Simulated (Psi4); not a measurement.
# CCSD(T)/6-31G(d) (density fitting with cc-pvdz-jkfit, spherical functions, sweep point 2) run of CH2Cl2 (dichloromethane)

What is the vertical electron affinity of CH2Cl2 (dichloromethane) at CCSD(T)/6-31G* (density fitting with cc-pvdz-jkfit, spherical functions, sweep point 2)? The job is set up through a Python script.

Program for the calculation: Psi4 1.11.

2 further runs of the same task are left out: 2 set aside as unsound or not needed.

## Step 1: Starting point

CH2Cl2: 5 atoms, total charge 0, spin state singlet. As SMILES, `ClCCl`. The coordinates come from a PBE0-D4/def2-TZVP relaxation.

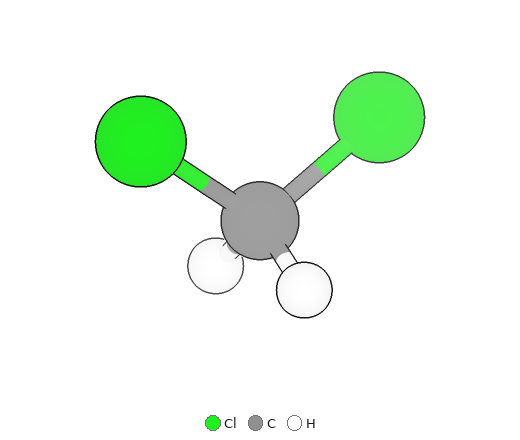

Viewed from a chosen angle; chlorine green, carbon grey, hydrogen white.

## Step 2: The energy at CCSD(T)/6-31G(d) (density fitting with cc-pvdz-jkfit, spherical functions, sweep point 2)

File calc.py:

```python
import psi4

psi4.set_memory('1600 MB')
psi4.set_num_threads(1)
psi4.set_output_file('run.log', False)

m = psi4.geometry("""
0 1
Cl     3.08167088    -0.63999355     0.50145772
C     -0.19103241    -0.15622366     0.11884488
Cl    -0.89614592     2.42725872    -1.86092670
H     -0.99212511    -1.84569551    -0.72582491
H     -1.00232963     0.21467289     1.96646790
units bohr
symmetry c1
""")

options = {'basis': '6-31G*', 'puream': True, 'scf_type': 'df', 'num_frozen_docc': 11, 'df_basis_scf': 'cc-pvdz-jkfit'}
psi4.set_options(options)

e, wfn = psi4.energy('ccsd(t)', return_wfn=True)
print(f'total energy {e:.8f} hartree = {e * 27.211386:.5f} eV')
for k, v in sorted(psi4.core.scalar_variables().items()):
    print(f'{k:45s} {v:18.10f}')
```

On the command line:

```console
$ python calc.py
```

run.log:

```text
[...]
  Running in c1 symmetry.
[...]
  Nuclear repulsion =  134.840211887905980
[...]
  Multiplicity = 1
[...]
  Nalpha       = 21
  Nbeta        = 21
[...]
    Number of basis functions: 54
[...]
   @DF-RHF iter   1:  -957.94708893991799   -2.17113e-01   4.13100e-03 DIIS/ADIIS
[...]
   @DF-RHF iter  11:  -957.98119998790082    0.00000e+00   2.77888e-09 DIIS
[...]
    Orbital Energies [Eh]
    ---------------------
    Doubly Occupied:
       1A   -104.830491     2A   -104.830476     3A    -11.361794
       4A    -10.570483     5A    -10.570468     6A     -8.039063
       7A     -8.039053     8A     -8.035468     9A     -8.035467
      10A     -8.035360    11A     -8.035357    12A     -1.200321
      13A     -1.100351    14A     -0.898084    15A     -0.682007
      16A     -0.620983    17A     -0.589444    18A     -0.474002
      19A     -0.471030    20A     -0.448942    21A     -0.446558
[...]
  @DF-RHF Final Energy:  -957.98119998790082
   => Energetics <=
    Nuclear Repulsion Energy =            134.8402118879059799
    One-Electron Energy =               -1591.0124202763970516
    Two-Electron Energy =                 498.1910084005902490
    Total Energy =                       -957.9811999879008226
[...]
 Multipole Moments:
 ------------------------------------------------------------------------------------
     Multipole            Electronic (a.u.)      Nuclear  (a.u.)        Total (a.u.)
 ------------------------------------------------------------------------------------
 L = 1.  Multiply by 2.5417464519 to convert [e a0] to [Debye]
 Dipole X            :          1.5271563           -2.0681857           -0.5410293
 Dipole Y            :          1.2488667           -1.6913129           -0.4424462
 Dipole Z            :         -0.9499450            1.2864929            0.3365479
 Magnitude           :                                                    0.7757164
[...]
      * MP2 total energy                      = -958.367527322868227
[...]
      * CCSD total energy                     = -958.403015050439080
[...]
      * CCSD(T) total energy                  = -958.414251151976828
```

The script printed:

```text
total energy -958.41425115 hartree = -26079.78014 eV
(T) CORRECTION ENERGY                              -0.0112361015
CC D1 DIAGNOSTIC                                    0.0192516429
CC D2 DIAGNOSTIC                                    0.1443648560
CC NEW D1 DIAGNOSTIC                                0.0192516429
CC T1 DIAGNOSTIC                                    0.0076113575
CCSD CORRELATION ENERGY                            -0.4216624907
CCSD DOUBLES ENERGY                                -0.4216624907
CCSD ITERATIONS                                    13.0000000000
CCSD OPPOSITE-SPIN CORRELATION ENERGY              -0.3283832555
CCSD SAME-SPIN CORRELATION ENERGY                  -0.0932792352
CCSD SINGLES ENERGY                                 0.0000000000
CCSD TOTAL ENERGY                                -958.4030150504
CCSD(T) CORRELATION ENERGY                         -0.4328985922
CCSD(T) TOTAL ENERGY                             -958.4142511520
CURRENT CORRELATION ENERGY                         -0.4328985922
CURRENT ENERGY                                   -958.4142511520
CURRENT REFERENCE ENERGY                         -957.9811999879
DD SOLVATION ENERGY                                 0.0000000000
HF KINETIC ENERGY                                 958.3024585988
HF POTENTIAL ENERGY                             -1916.2836585867
HF TOTAL ENERGY                                  -957.9811999879
HF VIRIAL RATIO                                     1.9996647628
MP2 CORRELATION ENERGY                             -0.3861747631
MP2 DOUBLES ENERGY                                 -0.3861747631
MP2 OPPOSITE-SPIN CORRELATION ENERGY               -0.2872972683
MP2 SAME-SPIN CORRELATION ENERGY                   -0.0988774948
MP2 SINGLES ENERGY                                 -0.0000000000
MP2 TOTAL ENERGY                                 -958.3675273229
NUCLEAR REPULSION ENERGY                          134.8402118879
ONE-ELECTRON ENERGY                             -1591.0124202764
PCM POLARIZATION ENERGY                             0.0000000000
PE ENERGY                                           0.0000000000
SCF ITERATION ENERGY                             -957.9811999879
SCF ITERATIONS                                     11.0000000000
SCF TOTAL ENERGY                                 -957.9811999879
TWO-ELECTRON ENERGY                               498.1910084006
```

Wall time 8.1 s (1 thread of Intel Xeon at 2.70GHz, shared host); peak memory 0.23 GiB.

## Step 3: The doublet anion, same level

File run.py:

```python
import psi4

psi4.set_memory('1600 MB')
psi4.set_num_threads(1)
psi4.core.set_output_file('psi4.out', False)

geom = psi4.geometry("""
-1 2
Cl     3.08167088    -0.63999355     0.50145772
C     -0.19103241    -0.15622366     0.11884488
Cl    -0.89614592     2.42725872    -1.86092670
H     -0.99212511    -1.84569551    -0.72582491
H     -1.00232963     0.21467289     1.96646790
units bohr
symmetry c1
""")

psi4.set_options({
    'reference': 'uhf',
    'puream': True,
    'scf_type': 'df',
    'num_frozen_docc': 11,
    'df_basis_scf': 'cc-pvdz-jkfit',
    'maxiter': 100,
})

energy_value = psi4.energy("ccsd(t)/6-31G*")
print(f'ccsd(t)/6-31G* energy: {energy_value:.10f} Eh')
```

On the command line:

```console
$ python run.py
```

psi4.out:

```text
[...]
  Running in c1 symmetry.
[...]
  Nuclear repulsion =  134.840211887905980
[...]
  Multiplicity = 2
[...]
  Nalpha       = 22
  Nbeta        = 21
[...]
    Number of basis functions: 54
[...]
   @DF-UHF iter   1:  -957.81052469681595   -8.05488e-02   4.77706e-03 DIIS/ADIIS
[...]
   @DF-UHF iter  13:  -957.86042203179727   -8.18545e-12   7.74735e-09 DIIS
[...]
   @S^2 Observed:                7.647024811E-01
[...]
    Orbital Energies [Eh]
    ---------------------
    Alpha Occupied:
       1A   -104.569252     2A   -104.569237     3A    -11.067236
       4A    -10.308069     5A    -10.308060     6A     -7.779085
       7A     -7.779075     8A     -7.772931     9A     -7.772926
      10A     -7.772750    11A     -7.772742    12A     -0.957517
      13A     -0.853210    14A     -0.666057    15A     -0.436024
      16A     -0.402980    17A     -0.348725    18A     -0.231577
      19A     -0.230691    20A     -0.208960    21A     -0.205514
      22A      0.081379
    Alpha Virtual:
      23A      0.425989    24A      0.442889    25A      0.464023
[...]
  @DF-UHF Final Energy:  -957.86042203179727
   => Energetics <=
    Nuclear Repulsion Energy =            134.8402118879059799
    One-Electron Energy =               -1601.7760351808888117
    Two-Electron Energy =                 509.0754012611855046
    Total Energy =                       -957.8604220317972704
  UHF NO Occupations:
  HONO-2 :   20  A 1.9975236
  HONO-1 :   21  A 1.9964087
[...]
 Multipole Moments:
 ------------------------------------------------------------------------------------
     Multipole            Electronic (a.u.)      Nuclear  (a.u.)        Total (a.u.)
 ------------------------------------------------------------------------------------
 L = 1.  Multiply by 2.5417464519 to convert [e a0] to [Debye]
 Dipole X            :          1.6065377           -2.0681857           -0.4616480
 Dipole Y            :          1.3137301           -1.6913129           -0.3775829
 Dipole Z            :         -0.9992807            1.2864929            0.2872122
 Magnitude           :                                                    0.6619506
[...]
      * MP2 total energy                      = -958.255896883206333
[...]
      * CCSD total energy                     = -958.289080512510964
[...]
      * CCSD(T) total energy                     = -958.300767710900345
```

Standard output:

```text
ccsd(t)/6-31G* energy: -958.3007677109 Eh
```

Run time: 14 s. Hardware: 1 thread of Intel Xeon at 2.70GHz, shared host; peak memory 0.23 GiB.

## Step 4: What came out

At CCSD(T)/6-31G* (density fitting with cc-pvdz-jkfit, spherical functions, sweep point 2), 11 core orbitals frozen:

| quantity | value |
| --- | --- |
| singlet CH2Cl2: total energy | -958.41425 Eh |
| singlet CH2Cl2: HOMO energy (Hartree–Fock orbitals) | -12.15 eV |
| singlet CH2Cl2: LUMO energy (Hartree–Fock orbitals) | 4.23 eV |
| singlet CH2Cl2: HOMO–LUMO gap (Hartree–Fock orbitals) | 16.38 eV |
| singlet CH2Cl2: correlation energy (11 core orbitals frozen) | -432.9 mEh |
| singlet CH2Cl2: (T) correction | -11.24 mEh |
| singlet CH2Cl2: T1 diagnostic | 0.008 |
| doublet anion: total energy | -958.30077 Eh |
| doublet anion: HOMO energy (Hartree–Fock orbitals) (highest over α and β) | 2.21 eV |
| doublet anion: LUMO energy (Hartree–Fock orbitals) (lowest over α and β) | 11.17 eV |
| doublet anion: correlation energy (11 core orbitals frozen) | -440.1 mEh |
| doublet anion: (T) correction | -11.69 mEh |
| doublet anion: ⟨S²⟩ of the reference determinant | 0.765 |
| doublet anion: T1 diagnostic | 0.018 |
| vertical electron affinity (to the doublet anion) | -3.088 eV |

In words: The anion lies 3.09 eV (71 kcal/mol) above the neutral: the electron isn't bound at this level, and such a value depends on the basis. Without diffuse functions anions come out too high. The triples (singlet CH2Cl2) make up 2.6 % of the correlation energy. The triples (doublet anion) make up 2.7 % of the correlation energy. The HOMO (doublet anion) lies at positive energy, 2.21 eV: the electron is unbound at this level or held by a compact basis; values depend on the basis.
